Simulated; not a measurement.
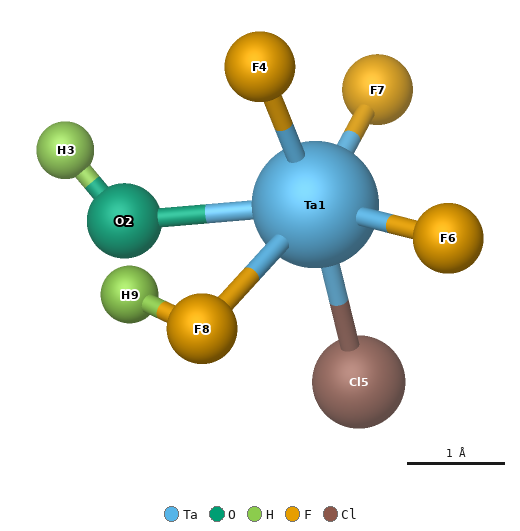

*The structure as given in the input (ball-and-stick view, seen at a tilt; atoms are numbered from 1 in the order of the input). Sticks mark near contacts.*

Bond lengths as drawn: Cl–Ta 2.32 Å, F–H 1.08 Å, F–Ta 1.85 to 2.17 Å, H–O 0.96 Å and O–Ta 2.04 Å.

# Molecular dynamics of TaH2ClOF4 (part 1 of 3)

- system: TaH2ClOF4
- method: RKS BHLYP/def2-SVP

It belongs to a series of runs on one base structure; here: dynamics from the highest image of the converged band. Figures and captions count atoms from 1; the log counts them from 0 in places.

### Input file
```yaml
crystal:
  periodic: [false, false, false]
  atoms:
    - { symbol: Ta, position_ang: [-0.01544, 0.109919, -0.165478] }
    - { symbol: O, position_ang: [2.000772, -0.195213, -0.283866] }
    - { symbol: H, position_ang: [2.544958, -0.49536, 0.445435] }
    - { symbol: F, position_ang: [0.359772, 0.518611, 1.633676] }
    - { symbol: Cl, position_ang: [-0.212543, -0.368393, -2.431096] }
    - { symbol: F, position_ang: [-1.427816, 1.305414, -0.15882] }
    - { symbol: F, position_ang: [-0.692809, -1.529521, 0.345953] }
    - { symbol: F, position_ang: [1.197158, 1.824857, -0.693522] }
    - { symbol: H, position_ang: [1.955747, 1.071983, -0.562981] }
basis:
  gaussian: { orbitals: def2-SVP }
hamiltonian:
  xc: { name: BHLYP }
md:
  timestep: 0.5
  n_steps: 200
  ensemble: nve
  temperature: 100.0
  initial_velocities: maxwell_boltzmann
  seed: 7586
```

Hardware: 4 threads of Arm Neoverse V1, 24 GiB of memory available, shared host.

Run as:
```bash
dft run input.yaml --threads 4 --pin off --max-ram 5120MiB --backend cpu --events-out ev --progress --plain --runs-dir out
```

### Output
```
Engine: dft, aarch64-unknown-linux-gnu
Functional definition: BHLYP
  parameter a = 0.5
  exchange = (1 - a)*b88_x + a*exact_x
  correlation = lyp_c
1322 factors; integrals over basis functions are off by at most 3.2e-4 eV
mean field evaluation 1: about -26997.8326 eV, gradient 7.4e1 eV
mean field evaluation 2: about -26980.6373 eV, gradient 1.3e2 eV
mean field evaluation 4: about -27007.3694 eV, gradient 3.9e0 eV
mean field evaluation 8: about -27007.5552 eV, gradient 2.9e-1 eV
mean field evaluation 16: about -27007.5554 eV, gradient 1.6e-4 eV
mean field -27007.55537547 eV, -992.5093536699 hartree, gradient 3.0e-5 eV, S^2 0.000000; 0 other end points of the search recorded, 0 dependent functions left out
the calculation of the forces begins
reference -27007.55558745 eV, -992.5093614602 hartree; 38, 38 occupied and 92, 92 virtual orbitals, 1322 factors
md step     0: t =     0.00 fs  T =   100.0 K  F+E_penalty+E_count = -27007.55537547 eV  E_kin = 0.090482 eV  conserved = -27007.46489347 eV  (31 SCF iters)
these checks for a lower state are left out or cut short: starts, cluster_reference, orbital_swaps, neighbouring_geometries, increment
1322 factors; integrals over basis functions are off by at most 3.2e-4 eV
mean field -27007.55484902 eV, -992.5093343233 hartree, gradient 2.6e-5 eV, S^2 0.000000; 0 other end points of the search recorded, 0 dependent functions left out
the calculation of the forces begins
reference -27007.55506103 eV, -992.5093421144 hartree; 38, 38 occupied and 92, 92 virtual orbitals, 1322 factors
md step     1: t =     0.50 fs  T =    99.4 K  F+E_penalty+E_count = -27007.55484902 eV  E_kin = 0.089961 eV  conserved = -27007.46488801 eV  (37 SCF iters)
[... from here on the SCF iterations and repeated set-up lines of each step are left out, up to the last step ...]
md step     2: t =     1.00 fs  T =    97.9 K  F+E_penalty+E_count = -27007.55345931 eV  E_kin = 0.088587 eV  conserved = -27007.46487182 eV  (37 SCF iters)
md step     3: t =     1.50 fs  T =    95.7 K  F+E_penalty+E_count = -27007.55146494 eV  E_kin = 0.086614 eV  conserved = -27007.46485130 eV  (37 SCF iters)
md step     4: t =     2.00 fs  T =    93.2 K  F+E_penalty+E_count = -27007.54919094 eV  E_kin = 0.084357 eV  conserved = -27007.46483390 eV  (37 SCF iters)
md step     5: t =     2.50 fs  T =    90.7 K  F+E_penalty+E_count = -27007.54691209 eV  E_kin = 0.082087 eV  conserved = -27007.46482480 eV  (37 SCF iters)
md step     6: t =     3.00 fs  T =    88.4 K  F+E_penalty+E_count = -27007.54477227 eV  E_kin = 0.079947 eV  conserved = -27007.46482486 eV  (37 SCF iters)
md step     7: t =     3.50 fs  T =    86.1 K  F+E_penalty+E_count = -27007.54277093 eV  E_kin = 0.077940 eV  conserved = -27007.46483062 eV  (37 SCF iters)
md step     8: t =     4.00 fs  T =    84.0 K  F+E_penalty+E_count = -27007.54081731 eV  E_kin = 0.075981 eV  conserved = -27007.46483621 eV  (37 SCF iters)
md step     9: t =     4.50 fs  T =    81.8 K  F+E_penalty+E_count = -27007.53882243 eV  E_kin = 0.073986 eV  conserved = -27007.46483644 eV  (37 SCF iters)
md step    10: t =     5.00 fs  T =    79.5 K  F+E_penalty+E_count = -27007.53677955 eV  E_kin = 0.071950 eV  conserved = -27007.46482984 eV  (37 SCF iters)
md step    11: t =     5.50 fs  T =    77.3 K  F+E_penalty+E_count = -27007.53478681 eV  E_kin = 0.069967 eV  conserved = -27007.46481981 eV  (37 SCF iters)
md step    12: t =     6.00 fs  T =    75.4 K  F+E_penalty+E_count = -27007.53299455 eV  E_kin = 0.068182 eV  conserved = -27007.46481292 eV  (37 SCF iters)
md step    13: t =     6.50 fs  T =    73.7 K  F+E_penalty+E_count = -27007.53150504 eV  E_kin = 0.066690 eV  conserved = -27007.46481480 eV  (37 SCF iters)
md step    14: t =     7.00 fs  T =    72.3 K  F+E_penalty+E_count = -27007.53028651 eV  E_kin = 0.065460 eV  conserved = -27007.46482635 eV  (37 SCF iters)
md step    15: t =     7.50 fs  T =    71.1 K  F+E_penalty+E_count = -27007.52915980 eV  E_kin = 0.064317 eV  conserved = -27007.46484266 eV  (37 SCF iters)
md step    16: t =     8.00 fs  T =    69.6 K  F+E_penalty+E_count = -27007.52787340 eV  E_kin = 0.063018 eV  conserved = -27007.46485567 eV  (32 SCF iters)
md step    17: t =     8.50 fs  T =    67.8 K  F+E_penalty+E_count = -27007.52622664 eV  E_kin = 0.061368 eV  conserved = -27007.46485866 eV  (37 SCF iters)
md step    18: t =     9.00 fs  T =    65.6 K  F+E_penalty+E_count = -27007.52417348 eV  E_kin = 0.059324 eV  conserved = -27007.46484969 eV  (37 SCF iters)
md step    19: t =     9.50 fs  T =    63.0 K  F+E_penalty+E_count = -27007.52185324 eV  E_kin = 0.057021 eV  conserved = -27007.46483220 eV  (37 SCF iters)
md step    20: t =    10.00 fs  T =    60.5 K  F+E_penalty+E_count = -27007.51953818 eV  E_kin = 0.054725 eV  conserved = -27007.46481295 eV  (37 SCF iters)
md step    21: t =    10.50 fs  T =    58.3 K  F+E_penalty+E_count = -27007.51752903 eV  E_kin = 0.052730 eV  conserved = -27007.46479866 eV  (28 SCF iters)
md step    22: t =    11.00 fs  T =    56.6 K  F+E_penalty+E_count = -27007.51604950 eV  E_kin = 0.051256 eV  conserved = -27007.46479312 eV  (28 SCF iters)
md step    23: t =    11.50 fs  T =    55.7 K  F+E_penalty+E_count = -27007.51518568 eV  E_kin = 0.050389 eV  conserved = -27007.46479628 eV  (28 SCF iters)
md step    24: t =    12.00 fs  T =    55.4 K  F+E_penalty+E_count = -27007.51488995 eV  E_kin = 0.050086 eV  conserved = -27007.46480406 eV  (28 SCF iters)
md step    25: t =    12.50 fs  T =    55.5 K  F+E_penalty+E_count = -27007.51504338 eV  E_kin = 0.050232 eV  conserved = -27007.46481112 eV  (28 SCF iters)
md step    26: t =    13.00 fs  T =    56.1 K  F+E_penalty+E_count = -27007.51553843 eV  E_kin = 0.050725 eV  conserved = -27007.46481387 eV  (28 SCF iters)
md step    27: t =    13.50 fs  T =    56.9 K  F+E_penalty+E_count = -27007.51633477 eV  E_kin = 0.051522 eV  conserved = -27007.46481289 eV  (28 SCF iters)
md step    28: t =    14.00 fs  T =    58.2 K  F+E_penalty+E_count = -27007.51745051 eV  E_kin = 0.052637 eV  conserved = -27007.46481312 eV  (28 SCF iters)
md step    29: t =    14.50 fs  T =    59.8 K  F+E_penalty+E_count = -27007.51888771 eV  E_kin = 0.054067 eV  conserved = -27007.46482105 eV  (28 SCF iters)
md step    30: t =    15.00 fs  T =    61.6 K  F+E_penalty+E_count = -27007.52053507 eV  E_kin = 0.055695 eV  conserved = -27007.46484022 eV  (29 SCF iters)
md step    31: t =    15.50 fs  T =    63.3 K  F+E_penalty+E_count = -27007.52211654 eV  E_kin = 0.057249 eV  conserved = -27007.46486780 eV  (37 SCF iters)
md step    32: t =    16.00 fs  T =    64.5 K  F+E_penalty+E_count = -27007.52323694 eV  E_kin = 0.058342 eV  conserved = -27007.46489465 eV  (37 SCF iters)
md step    33: t =    16.50 fs  T =    64.8 K  F+E_penalty+E_count = -27007.52352198 eV  E_kin = 0.058613 eV  conserved = -27007.46490927 eV  (37 SCF iters)
md step    34: t =    17.00 fs  T =    64.0 K  F+E_penalty+E_count = -27007.52279290 eV  E_kin = 0.057890 eV  conserved = -27007.46490325 eV  (37 SCF iters)
md step    35: t =    17.50 fs  T =    62.2 K  F+E_penalty+E_count = -27007.52119109 eV  E_kin = 0.056315 eV  conserved = -27007.46487570 eV  (37 SCF iters)
md step    36: t =    18.00 fs  T =    60.1 K  F+E_penalty+E_count = -27007.51918709 eV  E_kin = 0.054353 eV  conserved = -27007.46483418 eV  (32 SCF iters)
md step    37: t =    18.50 fs  T =    58.2 K  F+E_penalty+E_count = -27007.51745752 eV  E_kin = 0.052665 eV  conserved = -27007.46479262 eV  (37 SCF iters)
md step    38: t =    19.00 fs  T =    57.4 K  F+E_penalty+E_count = -27007.51666619 eV  E_kin = 0.051900 eV  conserved = -27007.46476630 eV  (37 SCF iters)
md step    39: t =    19.50 fs  T =    58.0 K  F+E_penalty+E_count = -27007.51722772 eV  E_kin = 0.052462 eV  conserved = -27007.46476583 eV  (37 SCF iters)
md step    40: t =    20.00 fs  T =    60.1 K  F+E_penalty+E_count = -27007.51914701 eV  E_kin = 0.054355 eV  conserved = -27007.46479240 eV  (37 SCF iters)
md step    41: t =    20.50 fs  T =    63.2 K  F+E_penalty+E_count = -27007.52200563 eV  E_kin = 0.057169 eV  conserved = -27007.46483681 eV  (37 SCF iters)
md step    42: t =    21.00 fs  T =    66.6 K  F+E_penalty+E_count = -27007.52510736 eV  E_kin = 0.060224 eV  conserved = -27007.46488323 eV  (37 SCF iters)
md step    43: t =    21.50 fs  T =    69.4 K  F+E_penalty+E_count = -27007.52772221 eV  E_kin = 0.062806 eV  conserved = -27007.46491658 eV  (37 SCF iters)
md step    44: t =    22.00 fs  T =    71.2 K  F+E_penalty+E_count = -27007.52931939 eV  E_kin = 0.064391 eV  conserved = -27007.46492888 eV  (37 SCF iters)
md step    45: t =    22.50 fs  T =    71.6 K  F+E_penalty+E_count = -27007.52969195 eV  E_kin = 0.064770 eV  conserved = -27007.46492151 eV  (37 SCF iters)
md step    46: t =    23.00 fs  T =    70.8 K  F+E_penalty+E_count = -27007.52893955 eV  E_kin = 0.064037 eV  conserved = -27007.46490218 eV  (37 SCF iters)
md step    47: t =    23.50 fs  T =    69.0 K  F+E_penalty+E_count = -27007.52735434 eV  E_kin = 0.062475 eV  conserved = -27007.46487916 eV  (37 SCF iters)
md step    48: t =    24.00 fs  T =    66.8 K  F+E_penalty+E_count = -27007.52529557 eV  E_kin = 0.060439 eV  conserved = -27007.46485695 eV  (37 SCF iters)
md step    49: t =    24.50 fs  T =    64.4 K  F+E_penalty+E_count = -27007.52311806 eV  E_kin = 0.058282 eV  conserved = -27007.46483603 eV  (37 SCF iters)
md step    50: t =    25.00 fs  T =    62.3 K  F+E_penalty+E_count = -27007.52116023 eV  E_kin = 0.056345 eV  conserved = -27007.46481570 eV  (37 SCF iters)
md step    51: t =    25.50 fs  T =    60.7 K  F+E_penalty+E_count = -27007.51974895 eV  E_kin = 0.054951 eV  conserved = -27007.46479769 eV  (37 SCF iters)
md step    52: t =    26.00 fs  T =    60.1 K  F+E_penalty+E_count = -27007.51917027 eV  E_kin = 0.054383 eV  conserved = -27007.46478703 eV  (37 SCF iters)
md step    53: t =    26.50 fs  T =    60.6 K  F+E_penalty+E_count = -27007.51959061 eV  E_kin = 0.054800 eV  conserved = -27007.46479043 eV  (37 SCF iters)
md step    54: t =    27.00 fs  T =    62.0 K  F+E_penalty+E_count = -27007.52095492 eV  E_kin = 0.056142 eV  conserved = -27007.46481258 eV  (32 SCF iters)
md step    55: t =    27.50 fs  T =    64.2 K  F+E_penalty+E_count = -27007.52291711 eV  E_kin = 0.058065 eV  conserved = -27007.46485253 eV  (37 SCF iters)
md step    56: t =    28.00 fs  T =    66.3 K  F+E_penalty+E_count = -27007.52485753 eV  E_kin = 0.059955 eV  conserved = -27007.46490226 eV  (37 SCF iters)
md step    57: t =    28.50 fs  T =    67.5 K  F+E_penalty+E_count = -27007.52601436 eV  E_kin = 0.061067 eV  conserved = -27007.46494717 eV  (37 SCF iters)
md step    58: t =    29.00 fs  T =    67.1 K  F+E_penalty+E_count = -27007.52571498 eV  E_kin = 0.060745 eV  conserved = -27007.46496994 eV  (37 SCF iters)
md step    59: t =    29.50 fs  T =    64.9 K  F+E_penalty+E_count = -27007.52364164 eV  E_kin = 0.058684 eV  conserved = -27007.46495770 eV  (37 SCF iters)
md step    60: t =    30.00 fs  T =    60.9 K  F+E_penalty+E_count = -27007.52002422 eV  E_kin = 0.055115 eV  conserved = -27007.46490916 eV  (37 SCF iters)
md step    61: t =    30.50 fs  T =    56.2 K  F+E_penalty+E_count = -27007.51564994 eV  E_kin = 0.050811 eV  conserved = -27007.46483866 eV  (37 SCF iters)
md step    62: t =    31.00 fs  T =    51.8 K  F+E_penalty+E_count = -27007.51163438 eV  E_kin = 0.046862 eV  conserved = -27007.46477239 eV  (37 SCF iters)
md step    63: t =    31.50 fs  T =    48.9 K  F+E_penalty+E_count = -27007.50901338 eV  E_kin = 0.044276 eV  conserved = -27007.46473761 eV  (37 SCF iters)
md step    64: t =    32.00 fs  T =    48.2 K  F+E_penalty+E_count = -27007.50832781 eV  E_kin = 0.043579 eV  conserved = -27007.46474862 eV  (37 SCF iters)
md step    65: t =    32.50 fs  T =    49.3 K  F+E_penalty+E_count = -27007.50940875 eV  E_kin = 0.044610 eV  conserved = -27007.46479892 eV  (37 SCF iters)
md step    66: t =    33.00 fs  T =    51.5 K  F+E_penalty+E_count = -27007.51147640 eV  E_kin = 0.046611 eV  conserved = -27007.46486534 eV  (37 SCF iters)
md step    67: t =    33.50 fs  T =    53.7 K  F+E_penalty+E_count = -27007.51349301 eV  E_kin = 0.048572 eV  conserved = -27007.46492064 eV  (37 SCF iters)
md step    68: t =    34.00 fs  T =    54.9 K  F+E_penalty+E_count = -27007.51458140 eV  E_kin = 0.049635 eV  conserved = -27007.46494637 eV  (37 SCF iters)
md step    69: t =    34.50 fs  T =    54.6 K  F+E_penalty+E_count = -27007.51431479 eV  E_kin = 0.049376 eV  conserved = -27007.46493870 eV  (37 SCF iters)
md step    70: t =    35.00 fs  T =    52.9 K  F+E_penalty+E_count = -27007.51278477 eV  E_kin = 0.047879 eV  conserved = -27007.46490619 eV  (37 SCF iters)
md step    71: t =    35.50 fs  T =    50.4 K  F+E_penalty+E_count = -27007.51047736 eV  E_kin = 0.045614 eV  conserved = -27007.46486292 eV  (37 SCF iters)
md step    72: t =    36.00 fs  T =    47.8 K  F+E_penalty+E_count = -27007.50805825 eV  E_kin = 0.043237 eV  conserved = -27007.46482173 eV  (32 SCF iters)
md step    73: t =    36.50 fs  T =    45.7 K  F+E_penalty+E_count = -27007.50617143 eV  E_kin = 0.041381 eV  conserved = -27007.46479044 eV  (37 SCF iters)
md step    74: t =    37.00 fs  T =    44.8 K  F+E_penalty+E_count = -27007.50531224 eV  E_kin = 0.040541 eV  conserved = -27007.46477165 eV  (37 SCF iters)
md step    75: t =    37.50 fs  T =    45.3 K  F+E_penalty+E_count = -27007.50578089 eV  E_kin = 0.041016 eV  conserved = -27007.46476516 eV  (37 SCF iters)
md step    76: t =    38.00 fs  T =    47.4 K  F+E_penalty+E_count = -27007.50768037 eV  E_kin = 0.042909 eV  conserved = -27007.46477105 eV  (37 SCF iters)
md step    77: t =    38.50 fs  T =    51.0 K  F+E_penalty+E_count = -27007.51091223 eV  E_kin = 0.046120 eV  conserved = -27007.46479209 eV  (37 SCF iters)
md step    78: t =    39.00 fs  T =    55.6 K  F+E_penalty+E_count = -27007.51514356 eV  E_kin = 0.050313 eV  conserved = -27007.46483081 eV  (37 SCF iters)
md step    79: t =    39.50 fs  T =    60.7 K  F+E_penalty+E_count = -27007.51977717 eV  E_kin = 0.054892 eV  conserved = -27007.46488513 eV  (37 SCF iters)
md step    80: t =    40.00 fs  T =    65.3 K  F+E_penalty+E_count = -27007.52399746 eV  E_kin = 0.059055 eV  conserved = -27007.46494293 eV  (37 SCF iters)
md step    81: t =    40.50 fs  T =    68.5 K  F+E_penalty+E_count = -27007.52696700 eV  E_kin = 0.061985 eV  conserved = -27007.46498182 eV  (37 SCF iters)
md step    82: t =    41.00 fs  T =    69.8 K  F+E_penalty+E_count = -27007.52816900 eV  E_kin = 0.063191 eV  conserved = -27007.46497764 eV  (37 SCF iters)
md step    83: t =    41.50 fs  T =    69.5 K  F+E_penalty+E_count = -27007.52776085 eV  E_kin = 0.062841 eV  conserved = -27007.46492023 eV  (37 SCF iters)
md step    84: t =    42.00 fs  T =    68.4 K  F+E_penalty+E_count = -27007.52670451 eV  E_kin = 0.061878 eV  conserved = -27007.46482665 eV  (37 SCF iters)
md step    85: t =    42.50 fs  T =    68.2 K  F+E_penalty+E_count = -27007.52648367 eV  E_kin = 0.061744 eV  conserved = -27007.46474009 eV  (37 SCF iters)
md step    86: t =    43.00 fs  T =    70.4 K  F+E_penalty+E_count = -27007.52844071 eV  E_kin = 0.063733 eV  conserved = -27007.46470806 eV  (37 SCF iters)
md step    87: t =    43.50 fs  T =    75.5 K  F+E_penalty+E_count = -27007.53306185 eV  E_kin = 0.068309 eV  conserved = -27007.46475317 eV  (37 SCF iters)
md step    88: t =    44.00 fs  T =    82.7 K  F+E_penalty+E_count = -27007.53964831 eV  E_kin = 0.074792 eV  conserved = -27007.46485624 eV  (37 SCF iters)
```

Cost: the BHLYP/def2-SVP dynamics run behind this (9 atoms in its input) needed 10 min (wall time) on 4 threads of Arm Neoverse V1. The machine was shared, and the program was a development build.
